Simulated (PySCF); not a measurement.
# C3H9FN2Si2: what the fields show

The calculation's input:

```
{"job": {"kind": "nmr", "xc": "PBE0", "basis": "pcSseg-1"}, "charge": 0, "multiplicity": 1}
N      3.938899    -1.004169     0.987489
C      3.267865    -0.171170     0.576589
Si     2.144342     1.165425    -0.095379
C      0.527714     0.268250    -0.557376
C     -0.168866    -0.341769     0.650016
F     -0.377898     0.668500     1.596583
Si    -1.870430    -1.141380     0.258459
N     -2.778603     0.162060    -0.398788
H      2.802902     1.709397    -1.286186
H      1.970856     2.153308     0.966465
H      0.722495    -0.535586    -1.268402
H     -0.158548     0.963217    -1.044006
H      0.500014    -1.053533     1.146386
H     -1.714874    -2.131850    -0.804456
H     -2.362032    -1.747407     1.501108
H     -2.735537     1.054813     0.069608
H     -3.715296    -0.006076    -0.728182
```

Command:

```sh
OMP_NUM_THREADS=1 python probes_run.py task.json out
```

Geometry: GFN2-xTB.

Computed with PBE0/pcSseg-1, SCF density, gas phase, non-relativistic (PySCF 2.14.0).

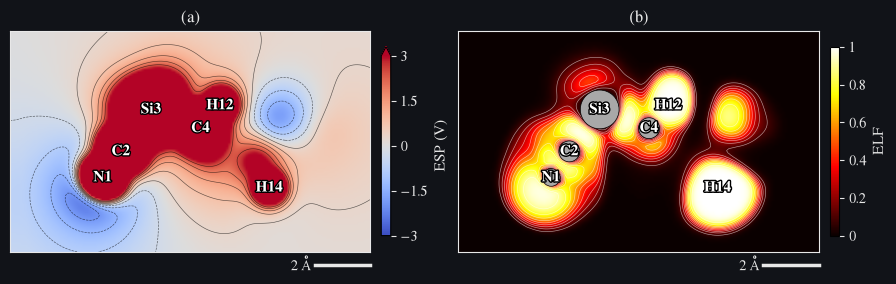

Figure 1. (a) electrostatic potential; (b) electron localisation function on the plane of atoms C2, Si3 and C4. Grey discs cover the atomic cores in the ELF map.

Question: Interpret the plot.

Answer:
- The plane passes through N, C, Si and H nuclei.
- C–N (1.15 Å): the ELF peaks at about 0.85 between the atoms; a short, multiple covalent bond.
- C–Si (1.87 Å): the ELF peaks at about 1 between the atoms; a covalent bond.
- C–Si (1.91 Å): the ELF peaks at about 0.95 between the atoms: a shared electron pair.
- The ELF also peaks beside N1, away from the bonds: lone-pair regions.
- In this plane, outside the dense part of the molecule, the potential is most negative (−2.2 V) near N1.

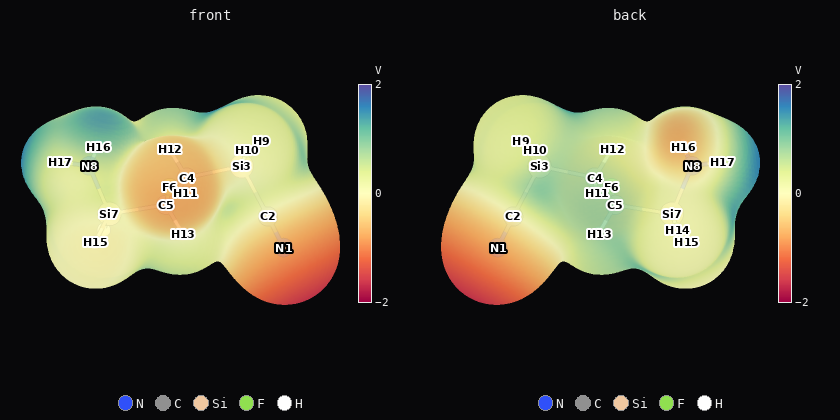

Figure 2. The molecular electrostatic potential painted on the density surface at 0.001 e/bohr³, seen from the front and from behind; red is negative and blue positive.

Question: Where is the surface potential most negative and most positive?

Answer: The most negative region (about −1.6 V, or −37 kcal/mol for a unit charge) lies over N1, the most positive (about +1.5 V, or +35 kcal/mol for a unit charge) over H17. N1 is a likely acceptor of a hydrogen bond.

Timing: the PBE0/pcSseg-1 NMR shielding run behind this (17 atoms in its input) needed 74 s (wall time) on one thread of Arm Neoverse N1, with a peak memory of 0.86 GiB. The host was shared with other jobs, which can slow a run.
